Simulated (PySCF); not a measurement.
# C3H8N2Si: core binding energies at several levels of theory

How much do the core binding energies of C3H8N2Si (`[H]/N=C\[SiH2]/C=N/C`) depend on the level of theory, and what does each level cost?

Computed with PySCF 2.14.0, with density-fitted response routines of our own, on a single molecule in the gas phase. Atoms count from 0, in the outputs and in this text.

### Step 1. The starting structure

14 atoms, charge 0, multiplicity 1; geometry from: GFN2-xTB. The atoms were then displaced at random by about 0.01 Å, so the start is not that level's minimum.

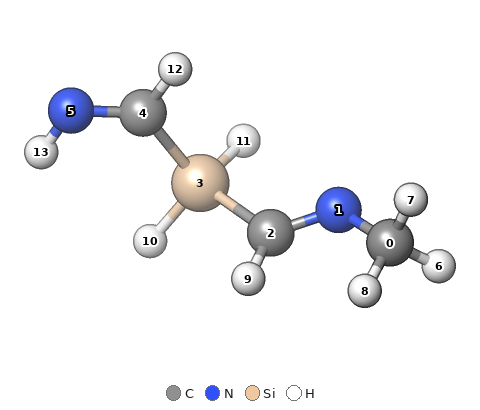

The starting geometry (carbon grey, nitrogen blue, silicon light orange, hydrogen white), atoms numbered.

### Step 2. Geometry optimisation at PBE0-D3(BJ)/def2-SVP

Job settings and geometry (Å):

```
{"job": {"xc": "PBE0", "basis": "def2-SVP", "d3": "d3bj", "grid": 1, "shake": 0.01, "kind": "geom"}, "charge": 0, "multiplicity": 1}
C     -2.760520     0.057920     0.198800
N     -1.470130    -0.221200    -0.269560
C     -0.592100     0.666880    -0.309150
Si     1.197900     0.218710    -0.887050
C      2.219370    -0.025560     0.683520
N      3.252580     0.602280     1.054980
H     -3.475260    -0.168690    -0.600340
H     -2.983690    -0.560660     1.038850
H     -2.918230     1.139470     0.510310
H     -0.788380     1.700840     0.035810
H      1.714510     1.339460    -1.637020
H      1.168850    -1.029960    -1.632420
H      1.871220    -0.785670     1.378980
H      3.556730     1.331140     0.426540
```

On the command line:

```bash
OMP_NUM_THREADS=1 python probes_run.py task.json out
```

The driver reads the jobs from task.json and runs them one after another.

The program printed:

```text
step   0  E = -517.41470014  max force = 0.036827
step   1  E = -517.42100730  max force = 0.005158
step   2  E = -517.42104901  max force = 0.002879
step   3  E = -517.42120388  max force = 0.000620
step   4  E = -517.42121181  max force = 0.000359
optimisation converged
```

Run time: 24 s. Hardware: 1 thread of Arm Neoverse V2, shared host; peak memory 0.52 GiB.

Step by step:

```
step  energy from step 0 (eV)  largest force component (eV/Å)
   0                   0.0000                          1.8937
   1                  -0.1716                          0.2652
   2                  -0.1728                          0.1480
   3                  -0.1770                          0.0319
   4                  -0.1772                          0.0185
```

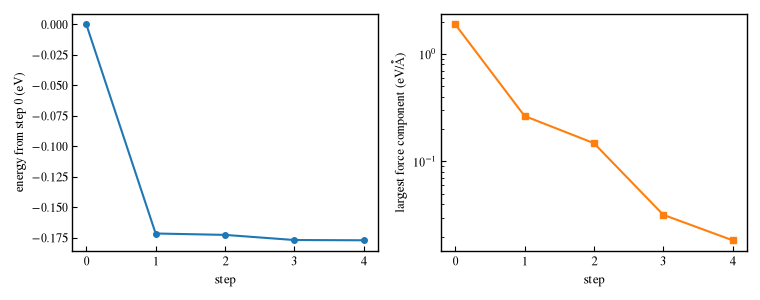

Energy and largest force along the relaxation.

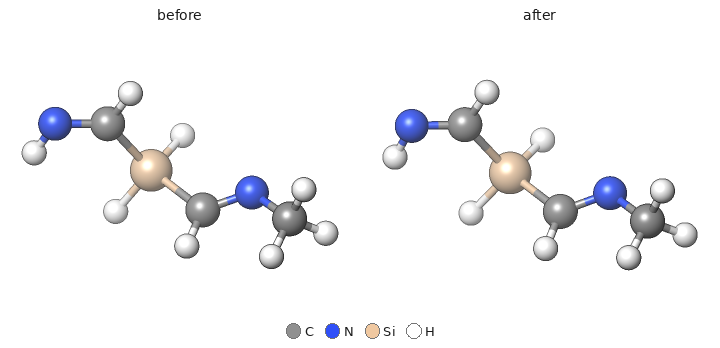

The geometry before (left) and after (right).

Distances of close pairs at the start and the end, largest changes first:

```
   bond  before (Å)  after (Å)  change (Å)
Si3–H10       1.444      1.498      +0.054
 C2–Si3       1.934      1.889      -0.044
Si3–H11       1.455      1.491      +0.036
  C0–H7       1.067      1.102      +0.035
  C0–N1       1.401      1.435      +0.034
  C0–H8       1.137      1.108      -0.028
 C4–H12       1.087      1.108      +0.021
  N1–C2       1.249      1.270      +0.021
```

The next job starts from the end point, and lists it.

```
                         at the end point                value
  point group (found at 0.08 Å tolerance)                   C1
rotational constants (GHz, main isotopes)  7.818, 1.170, 1.089
                        dipole moment (D)                 2.43
```

### Step 3. Core-electron binding energies: SCAN, X2C

Job settings and geometry (Å):

```
{"job": {"kind": "xps"}, "charge": 0, "multiplicity": 1}
C     -2.741519     0.220844     0.133991
N     -1.430225    -0.100169    -0.352462
C     -0.547003     0.811227    -0.405139
Si     1.199027     0.372987    -0.978083
C      2.291290     0.103148     0.557197
N      3.338136     0.753219     0.876036
H     -3.485457    -0.028842    -0.640067
H     -2.972933    -0.421564     0.999190
H     -2.865774     1.282289     0.427963
H     -0.779560     1.850425    -0.072009
H      1.807473     1.509345    -1.741208
H      1.149138    -0.861849    -1.811421
H      1.977449    -0.695151     1.259065
H      3.549677     1.470127     0.169603
```

With the program's defaults for keys left out, this is: delta-SCF UKS SCAN, pcX-2 on the ionised atom, pcseg-1 elsewhere, spin-free X2C.

The program printed:

```text
ground state, core basis on atom 0 (C), 159 functions
  cycle   1  E = -518.51203979  |g| = 4.43e-01
  cycle   2  E = -518.42166610  |g| = 7.36e-01
  cycle   3  E = -518.55201806  |g| = 2.13e-01
  cycle   4  E = -518.56306616  |g| = 4.12e-02
  cycle   5  E = -518.56350875  |g| = 1.08e-02
  cycle   6  E = -518.56352061  |g| = 8.98e-03
  cycle   7  E = -518.56354164  |g| = 1.76e-03
  cycle   8  E = -518.56354010  |g| = 5.74e-04
  cycle   9  E = -518.56354080  |g| = 2.03e-04
  E(ground) = -518.60704717 Eh
hole in C 1s of atom 0
  cycle   1  E = -507.28852273  |g| = 1.50e+00
  cycle   2  E = -504.22229994  |g| = 2.49e+00
  cycle   3  E = -504.86909461  |g| = 1.76e+00
  cycle   4  E = -507.56731693  |g| = 7.18e-01
  cycle   5  E = -507.82571959  |g| = 2.22e-01
  cycle   6  E = -507.83202287  |g| = 1.89e-01
  cycle   7  E = -507.84824915  |g| = 6.42e-02
  cycle   8  E = -507.85015280  |g| = 2.27e-02
  cycle   9  E = -507.85042004  |g| = 9.28e-03
  cycle  10  E = -507.85046473  |g| = 3.02e-03
  cycle  11  E = -507.85047483  |g| = 1.30e-03
  cycle  12  E = -507.85047577  |g| = 6.28e-04
  cycle  13  E = -507.85047696  |g| = 2.99e-04
  E(ion) = -507.89309656 Eh   <S^2> = 0.7726   hole on atom = 1.000   binding energy = 291.541 eV
ground state, core basis on atom 1 (N), 159 functions
  cycle   1  E = -518.57553550  |g| = 7.46e-02
  cycle   2  E = -518.57538910  |g| = 3.34e-02
  cycle   3  E = -518.57504706  |g| = 5.14e-02
  cycle   4  E = -518.57560421  |g| = 1.01e-02
  cycle   5  E = -518.57563095  |g| = 6.14e-04
  cycle   6  E = -518.57563125  |g| = 4.06e-04
  E(ground) = -518.61847581 Eh
hole in N 1s of atom 1
  cycle   1  E = -502.97158660  |g| = 1.86e+00
  cycle   2  E = -500.67913087  |g| = 2.56e+00
  cycle   3  E = -502.57385037  |g| = 1.33e+00
  cycle   4  E = -503.54488331  |g| = 5.26e-01
  cycle   5  E = -503.63386967  |g| = 3.36e-01
  cycle   6  E = -503.68961190  |g| = 1.40e-01
  cycle   7  E = -503.70051450  |g| = 5.06e-02
  cycle   8  E = -503.70236970  |g| = 1.63e-02
  cycle   9  E = -503.70254280  |g| = 4.44e-03
  cycle  10  E = -503.70255551  |g| = 3.20e-03
  cycle  11  E = -503.70256679  |g| = 1.26e-03
  cycle  12  E = -503.70256914  |g| = 9.02e-04
  cycle  13  E = -503.70257106  |g| = 6.41e-04
  cycle  14  E = -503.70257266  |g| = 4.32e-04
  E(ion) = -503.74500681 Eh   <S^2> = 0.8134   hole on atom = 1.000   binding energy = 404.728 eV
ground state, core basis on atom 2 (C), 159 functions
  cycle   1  E = -518.56507166  |g| = 5.86e-02
  cycle   2  E = -518.56475871  |g| = 4.22e-02
  cycle   3  E = -518.56454573  |g| = 5.11e-02
  cycle   4  E = -518.56515871  |g| = 4.85e-03
  cycle   5  E = -518.56516587  |g| = 1.17e-03
  cycle   6  E = -518.56516842  |g| = 5.25e-04
  cycle   7  E = -518.56516703  |g| = 1.06e-04
  E(ground) = -518.60937102 Eh
hole in C 1s of atom 2
  cycle   1  E = -507.27723948  |g| = 1.51e+00
  cycle   2  E = -504.59987314  |g| = 2.39e+00
  cycle   3  E = -504.71666723  |g| = 1.80e+00
  cycle   4  E = -507.60293013  |g| = 6.84e-01
  cycle   5  E = -507.77827196  |g| = 4.13e-01
  cycle   6  E = -507.84364631  |g| = 2.01e-01
  cycle   7  E = -507.86283269  |g| = 4.74e-02
  cycle   8  E = -507.86401263  |g| = 2.74e-02
  cycle   9  E = -507.86450320  |g| = 8.07e-03
  cycle  10  E = -507.86463214  |g| = 5.74e-03
  cycle  11  E = -507.86473182  |g| = 4.07e-03
  cycle  12  E = -507.86480604  |g| = 2.31e-03
  cycle  13  E = -507.86481528  |g| = 9.62e-04
  cycle  14  E = -507.86481684  |g| = 4.35e-04
  E(ion) = -507.90744614 Eh   <S^2> = 0.8353   hole on atom = 1.000   binding energy = 291.214 eV
ground state, core basis on atom 3 (Si), 170 functions
  cycle   1  E = -518.65733547  |g| = 2.86e-01
  cycle   2  E = -518.65683666  |g| = 5.98e-02
  cycle   3  E = -518.65362689  |g| = 1.26e-01
  cycle   4  E = -518.65752781  |g| = 1.39e-02
  cycle   5  E = -518.65756210  |g| = 2.32e-03
  cycle   6  E = -518.65756235  |g| = 5.70e-04
  cycle   7  E = -518.65756280  |g| = 2.66e-04
  E(ground) = -518.65982047 Eh
hole in Si 1s of atom 3
  cycle   1  E = -449.72469635  |g| = 4.35e+00
  cycle   2  E = -449.19640447  |g| = 2.42e+00
  cycle   3  E = -449.47165942  |g| = 1.52e+00
  cycle   4  E = -450.56317355  |g| = 6.90e-01
  cycle   5  E = -450.75673260  |g| = 2.59e-01
  cycle   6  E = -450.78975258  |g| = 6.79e-02
  cycle   7  E = -450.79109402  |g| = 4.73e-02
  cycle   8  E = -450.79204427  |g| = 1.97e-02
  cycle   9  E = -450.79224059  |g| = 2.47e-03
  cycle  10  E = -450.79224389  |g| = 1.03e-03
  cycle  11  E = -450.79224451  |g| = 3.68e-04
  E(ion) = -450.80248693 Eh   <S^2> = 0.7525   hole on atom = 1.000   binding energy = 1846.492 eV
hole in Si 2p of atom 3
  cycle   1  E = -514.38311926  |g| = 1.24e+00
  cycle   2  E = -513.83671339  |g| = 1.42e+00
  cycle   3  E = -514.40941173  |g| = 7.67e-01
  cycle   4  E = -514.68898981  |g| = 2.30e-01
  cycle   5  E = -514.71026805  |g| = 8.39e-02
  cycle   6  E = -514.71397998  |g| = 2.91e-02
  cycle   7  E = -514.71433440  |g| = 1.54e-02
  cycle   8  E = -514.71443697  |g| = 6.10e-03
  cycle   9  E = -514.71445644  |g| = 9.86e-04
  cycle  10  E = -514.71445604  |g| = 5.24e-04
  cycle  11  E = -514.71445722  |g| = 2.30e-04
  E(ion) = -514.72832364 Eh   <S^2> = 0.7526   hole on atom = 1.002   binding energy = 106.981 eV
  2p3/2 = 106.763 eV   2p1/2 = 107.386 eV
ground state, core basis on atom 4 (C), 159 functions
  cycle   1  E = -518.56583724  |g| = 6.17e-02
  cycle   2  E = -518.56584033  |g| = 2.82e-02
  cycle   3  E = -518.56583921  |g| = 2.96e-02
  cycle   4  E = -518.56601482  |g| = 1.19e-02
  cycle   5  E = -518.56605130  |g| = 1.56e-03
  cycle   6  E = -518.56605353  |g| = 3.64e-04
  E(ground) = -518.61000210 Eh
hole in C 1s of atom 4
  cycle   1  E = -507.27649046  |g| = 1.50e+00
  cycle   2  E = -504.65267215  |g| = 2.37e+00
  cycle   3  E = -504.72520417  |g| = 1.79e+00
  cycle   4  E = -507.55356812  |g| = 7.14e-01
  cycle   5  E = -507.78004462  |g| = 3.72e-01
  cycle   6  E = -507.82811270  |g| = 2.27e-01
  cycle   7  E = -507.85203267  |g| = 6.07e-02
  cycle   8  E = -507.85451450  |g| = 3.71e-02
  cycle   9  E = -507.85530068  |g| = 9.78e-03
  cycle  10  E = -507.85541457  |g| = 1.01e-02
  cycle  11  E = -507.85558244  |g| = 4.88e-03
  cycle  12  E = -507.85571026  |g| = 3.20e-03
  cycle  13  E = -507.85573334  |g| = 1.86e-03
  cycle  14  E = -507.85574123  |g| = 1.35e-03
  cycle  15  E = -507.85574687  |g| = 7.60e-04
  cycle  16  E = -507.85574685  |g| = 4.93e-04
  E(ion) = -507.89840519 Eh   <S^2> = 0.8550   hole on atom = 1.000   binding energy = 291.477 eV
ground state, core basis on atom 5 (N), 159 functions
  cycle   1  E = -518.57563242  |g| = 7.45e-02
  cycle   2  E = -518.57521100  |g| = 4.79e-02
  cycle   3  E = -518.57467115  |g| = 6.76e-02
  cycle   4  E = -518.57572767  |g| = 2.97e-03
  cycle   5  E = -518.57573098  |g| = 1.14e-03
  cycle   6  E = -518.57573274  |g| = 4.37e-04
  E(ground) = -518.61839645 Eh
hole in N 1s of atom 5
  cycle   1  E = -502.98374315  |g| = 1.85e+00
  cycle   2  E = -499.50885034  |g| = 2.77e+00
  cycle   3  E = -501.18299158  |g| = 1.70e+00
  cycle   4  E = -503.05078663  |g| = 9.33e-01
  cycle   5  E = -503.61557933  |g| = 3.77e-01
  cycle   6  E = -503.65367227  |g| = 3.06e-01
  cycle   7  E = -503.69678899  |g| = 1.14e-01
  cycle   8  E = -503.70245210  |g| = 5.67e-02
  cycle   9  E = -503.70362992  |g| = 2.72e-02
  cycle  10  E = -503.70432757  |g| = 4.50e-03
  cycle  11  E = -503.70434111  |g| = 2.54e-03
  cycle  12  E = -503.70434708  |g| = 2.13e-03
  cycle  13  E = -503.70435318  |g| = 9.98e-04
  cycle  14  E = -503.70435597  |g| = 4.58e-04
  E(ion) = -503.74653984 Eh   <S^2> = 0.8062   hole on atom = 1.000   binding energy = 404.684 eV
```

Run time: 40 s. Hardware: 1 thread of Arm Neoverse V2, shared host; peak memory 0.62 GiB.

The holes in one table. −ε is the ground-state orbital energy:

```
       hole  stands for                 environment  ΔSCF (eV; 2p as the shell's mean)  −ε (eV)   ⟨S²⟩
  C1s on C0          C0     carbon bonded to N, 3 H                             291.54    274.5  0.773
  N1s on N1          N1      nitrogen bonded to 2 C                             404.73    386.4  0.813
  C1s on C2          C2   carbon bonded to N, Si, H                             291.21    274.8  0.835
Si1s on Si3         Si3  silicon bonded to 2 C, 2 H                            1846.49   1793.6  0.753
Si2p on Si3         Si3  silicon bonded to 2 C, 2 H                             106.97     96.4  0.753
  C1s on C4          C4   carbon bonded to N, Si, H                  291.48 (doubtful)    274.8  0.855
  N1s on N5          N5     nitrogen bonded to C, H                             404.68    386.1  0.806
```

Doubtful: the ion did not converge, its hole moved, or its ⟨S²⟩ is well above 0.75.

With the spin-orbit splitting: Si3 2p3/2 106.76, 2p1/2 107.39 eV. The table gives each 2p level as the mean over the whole 2p shell (two parts 2p3/2, one part 2p1/2), which differs a little from the single hole in the log.

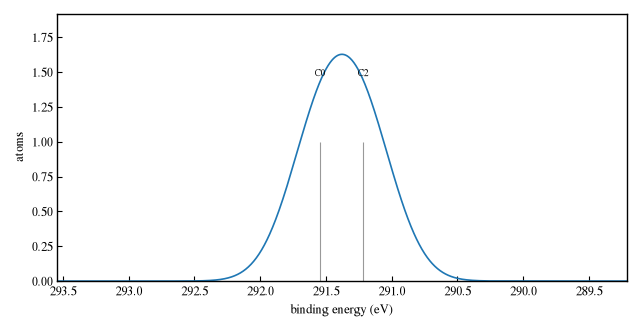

The C1s photoelectron lines, weighted by the number of atoms. Only 2 of the 3 C atoms are covered by sound results. Lines are broadened to a width of 0.60 eV (Gaussian).

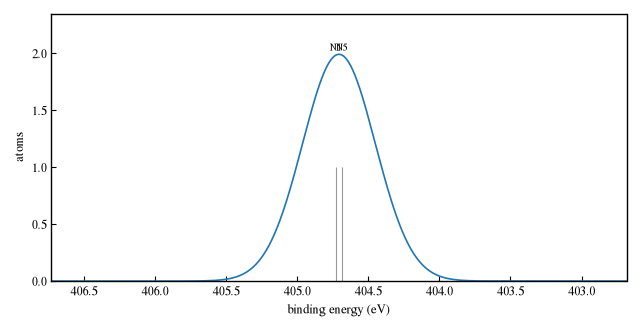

The N1s photoelectron lines, weighted by the number of atoms. Lines are broadened to a width of 0.60 eV (Gaussian).

### Step 4. Core-electron binding energies: B3LYP, X2C

Same as in step 3 but for these lines:

```diff
@@ -1,2 +1,2 @@
-{"job": {"kind": "xps"}, "charge": 0, "multiplicity": 1}
+{"job": {"kind": "xps", "xc": "B3LYP"}, "charge": 0, "multiplicity": 1}
 C     -2.741519     0.220844     0.133991
```

Level: delta-SCF UKS B3LYP, pcX-2 on the ionised atom, pcseg-1 elsewhere, spin-free X2C.

The program printed:

```text
ground state, core basis on atom 0 (C), 159 functions
  cycle   1  E = -518.67694497  |g| = 3.88e-01
  cycle   2  E = -518.61133624  |g| = 6.60e-01
  cycle   3  E = -518.71318329  |g| = 1.24e-01
  cycle   4  E = -518.71648834  |g| = 3.84e-02
  cycle   5  E = -518.71683386  |g| = 8.15e-03
  cycle   6  E = -518.71684073  |g| = 6.28e-03
  cycle   7  E = -518.71684972  |g| = 6.32e-04
  cycle   8  E = -518.71685007  |g| = 1.20e-04
  E(ground) = -518.71646217 Eh
hole in C 1s of atom 0
  cycle   1  E = -507.44450161  |g| = 1.51e+00
  cycle   2  E = -504.79047674  |g| = 2.43e+00
  cycle   3  E = -507.59013910  |g| = 8.73e-01
  cycle   4  E = -507.91736715  |g| = 4.36e-01
  cycle   5  E = -507.98826767  |g| = 1.41e-01
  cycle   6  E = -507.99664247  |g| = 5.69e-02
  cycle   7  E = -507.99819511  |g| = 1.52e-02
  cycle   8  E = -507.99828723  |g| = 7.54e-03
  cycle   9  E = -507.99831137  |g| = 2.51e-03
  cycle  10  E = -507.99831646  |g| = 8.90e-04
  cycle  11  E = -507.99831668  |g| = 3.48e-04
  E(ion) = -507.99804050 Eh   <S^2> = 0.7608   hole on atom = 1.000   binding energy = 291.663 eV
ground state, core basis on atom 1 (N), 159 functions
  cycle   1  E = -518.72787696  |g| = 5.45e-02
  cycle   2  E = -518.72767870  |g| = 3.67e-02
  cycle   3  E = -518.72766578  |g| = 3.71e-02
  cycle   4  E = -518.72795264  |g| = 4.61e-03
  cycle   5  E = -518.72795760  |g| = 4.40e-04
  E(ground) = -518.72763221 Eh
hole in N 1s of atom 1
  cycle   1  E = -503.13287560  |g| = 1.87e+00
  cycle   2  E = -501.00235112  |g| = 2.53e+00
  cycle   3  E = -503.23671184  |g| = 1.04e+00
  cycle   4  E = -503.74476091  |g| = 4.87e-01
  cycle   5  E = -503.82678235  |g| = 2.28e-01
  cycle   6  E = -503.84690544  |g| = 9.35e-02
  cycle   7  E = -503.85153902  |g| = 1.31e-02
  cycle   8  E = -503.85164377  |g| = 5.77e-03
  cycle   9  E = -503.85166255  |g| = 2.30e-03
  cycle  10  E = -503.85166821  |g| = 6.80e-04
  cycle  11  E = -503.85167005  |g| = 4.90e-04
  E(ion) = -503.85133057 Eh   <S^2> = 0.7758   hole on atom = 1.000   binding energy = 404.805 eV
ground state, core basis on atom 2 (C), 159 functions
  cycle   1  E = -518.71830628  |g| = 4.90e-02
  cycle   2  E = -518.71769498  |g| = 5.89e-02
  cycle   3  E = -518.71834732  |g| = 2.48e-02
  cycle   4  E = -518.71848299  |g| = 4.74e-03
  cycle   5  E = -518.71848704  |g| = 5.01e-04
  cycle   6  E = -518.71848842  |g| = 2.71e-04
  E(ground) = -518.71825309 Eh
hole in C 1s of atom 2
  cycle   1  E = -507.43556305  |g| = 1.52e+00
  cycle   2  E = -504.97485652  |g| = 2.33e+00
  cycle   3  E = -505.02550690  |g| = 1.77e+00
  cycle   4  E = -507.86586156  |g| = 5.52e-01
  cycle   5  E = -507.93759517  |g| = 3.99e-01
  cycle   6  E = -508.00439354  |g| = 1.18e-01
  cycle   7  E = -508.01050135  |g| = 3.14e-02
  cycle   8  E = -508.01094056  |g| = 1.55e-02
  cycle   9  E = -508.01106747  |g| = 5.72e-03
  cycle  10  E = -508.01111111  |g| = 2.47e-03
  cycle  11  E = -508.01112328  |g| = 1.77e-03
  cycle  12  E = -508.01112770  |g| = 8.72e-04
  cycle  13  E = -508.01113176  |g| = 3.10e-04
  E(ion) = -508.01090743 Eh   <S^2> = 0.7766   hole on atom = 1.000   binding energy = 291.362 eV
ground state, core basis on atom 3 (Si), 170 functions
  cycle   1  E = -518.78329884  |g| = 1.64e-01
  cycle   2  E = -518.78334825  |g| = 3.74e-02
  cycle   3  E = -518.78326937  |g| = 3.40e-02
  cycle   4  E = -518.78345728  |g| = 1.58e-02
  cycle   5  E = -518.78351059  |g| = 1.45e-03
  cycle   6  E = -518.78351050  |g| = 2.43e-04
  E(ground) = -518.78331264 Eh
hole in Si 1s of atom 3
  cycle   1  E = -449.88911530  |g| = 4.39e+00
  cycle   2  E = -449.89974930  |g| = 2.18e+00
  cycle   3  E = -450.31915185  |g| = 1.12e+00
  cycle   4  E = -450.80875109  |g| = 5.98e-01
  cycle   5  E = -450.96105952  |g| = 1.57e-01
  cycle   6  E = -450.97296187  |g| = 3.32e-02
  cycle   7  E = -450.97351019  |g| = 9.39e-03
  cycle   8  E = -450.97356022  |g| = 2.32e-03
  cycle   9  E = -450.97356210  |g| = 1.22e-03
  cycle  10  E = -450.97356293  |g| = 3.12e-04
  E(ion) = -450.97343424 Eh   <S^2> = 0.7519   hole on atom = 1.000   binding energy = 1845.201 eV
hole in Si 2p of atom 3
  cycle   1  E = -514.51670441  |g| = 1.23e+00
  cycle   2  E = -514.32298622  |g| = 1.17e+00
  cycle   3  E = -514.71126324  |g| = 5.36e-01
  cycle   4  E = -514.83945789  |g| = 1.59e-01
  cycle   5  E = -514.84964322  |g| = 4.79e-02
  cycle   6  E = -514.85082542  |g| = 1.29e-02
  cycle   7  E = -514.85091736  |g| = 2.48e-03
  cycle   8  E = -514.85091907  |g| = 1.92e-03
  cycle   9  E = -514.85092040  |g| = 3.68e-04
  E(ion) = -514.85078533 Eh   <S^2> = 0.7526   hole on atom = 1.002   binding energy = 107.010 eV
  2p3/2 = 106.792 eV   2p1/2 = 107.411 eV
ground state, core basis on atom 4 (C), 159 functions
  cycle   1  E = -518.71904832  |g| = 4.66e-02
  cycle   2  E = -518.71878718  |g| = 4.18e-02
  cycle   3  E = -518.71902086  |g| = 2.90e-02
  cycle   4  E = -518.71920595  |g| = 4.97e-03
  cycle   5  E = -518.71921149  |g| = 9.94e-04
  cycle   6  E = -518.71921388  |g| = 2.95e-04
  E(ground) = -518.71889936 Eh
hole in C 1s of atom 4
  cycle   1  E = -507.43616994  |g| = 1.51e+00
  cycle   2  E = -505.03076529  |g| = 2.31e+00
  cycle   3  E = -505.30313556  |g| = 1.81e+00
  cycle   4  E = -507.88065264  |g| = 5.10e-01
  cycle   5  E = -507.92107729  |g| = 4.22e-01
  cycle   6  E = -507.99812184  |g| = 9.74e-02
  cycle   7  E = -508.00197079  |g| = 2.97e-02
  cycle   8  E = -508.00238811  |g| = 1.05e-02
  cycle   9  E = -508.00247347  |g| = 3.49e-03
  cycle  10  E = -508.00250863  |g| = 2.57e-03
  cycle  11  E = -508.00253087  |g| = 1.44e-03
  cycle  12  E = -508.00254060  |g| = 5.74e-04
  cycle  13  E = -508.00254088  |g| = 3.04e-04
  E(ion) = -508.00218604 Eh   <S^2> = 0.7818   hole on atom = 1.000   binding energy = 291.617 eV
ground state, core basis on atom 5 (N), 159 functions
  cycle   1  E = -518.72825006  |g| = 5.67e-02
  cycle   2  E = -518.72776889  |g| = 5.34e-02
  cycle   3  E = -518.72811210  |g| = 3.57e-02
  cycle   4  E = -518.72839129  |g| = 2.34e-03
  cycle   5  E = -518.72839275  |g| = 5.94e-04
  cycle   6  E = -518.72839268  |g| = 2.83e-04
  E(ground) = -518.72800574 Eh
hole in N 1s of atom 5
  cycle   1  E = -503.14514704  |g| = 1.86e+00
  cycle   2  E = -501.11302125  |g| = 2.43e+00
  cycle   3  E = -503.11794245  |g| = 1.14e+00
  cycle   4  E = -503.79335891  |g| = 3.81e-01
  cycle   5  E = -503.82653274  |g| = 2.39e-01
  cycle   6  E = -503.85036565  |g| = 9.15e-02
  cycle   7  E = -503.85432775  |g| = 1.16e-02
  cycle   8  E = -503.85441285  |g| = 4.69e-03
  cycle   9  E = -503.85442577  |g| = 2.37e-03
  cycle  10  E = -503.85442872  |g| = 6.91e-04
  cycle  11  E = -503.85443110  |g| = 5.49e-04
  cycle  12  E = -503.85443060  |g| = 2.28e-04
  E(ion) = -503.85395408 Eh   <S^2> = 0.7688   hole on atom = 1.000   binding energy = 404.744 eV
```

It took 54 s on 1 thread of Arm Neoverse V2, shared host; peak memory 0.71 GiB.

The holes in one table. −ε is the ground-state orbital energy:

```
       hole  stands for                 environment  ΔSCF (eV; 2p as the shell's mean)  −ε (eV)   ⟨S²⟩
  C1s on C0          C0     carbon bonded to N, 3 H                             291.66    277.8  0.761
  N1s on N1          N1      nitrogen bonded to 2 C                             404.80    390.2  0.776
  C1s on C2          C2   carbon bonded to N, Si, H                             291.36    278.1  0.777
Si1s on Si3         Si3  silicon bonded to 2 C, 2 H                            1845.20   1803.1  0.752
Si2p on Si3         Si3  silicon bonded to 2 C, 2 H                             107.00     99.0  0.753
  C1s on C4          C4   carbon bonded to N, Si, H                             291.62    278.1  0.782
  N1s on N5          N5     nitrogen bonded to C, H                             404.74    389.9  0.769
```

With the spin-orbit splitting: Si3 2p3/2 106.79, 2p1/2 107.41 eV. The table gives each 2p level as the mean over the whole 2p shell (two parts 2p3/2, one part 2p1/2), which differs a little from the single hole in the log.

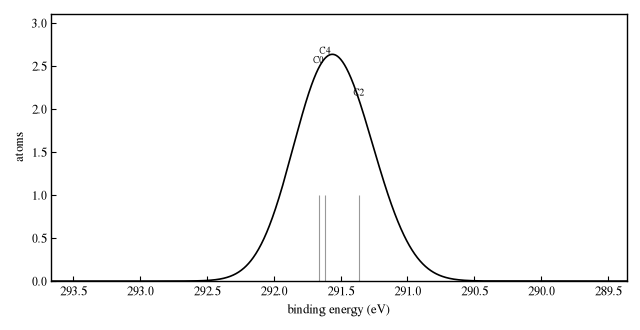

The C1s photoelectron lines, weighted by the number of atoms. Lines are broadened to a width of 0.60 eV (Gaussian).

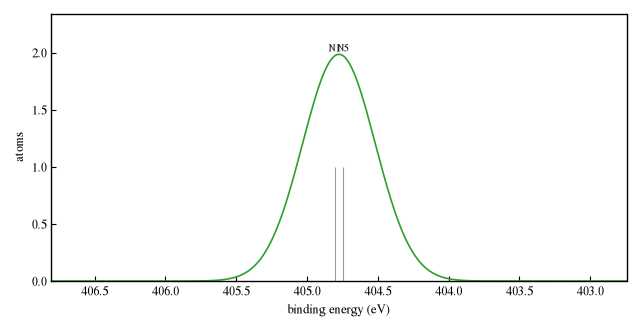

The N1s photoelectron lines, weighted by the number of atoms. Lines are broadened to a width of 0.60 eV (Gaussian).

(Part 1 of 4 ends here.)
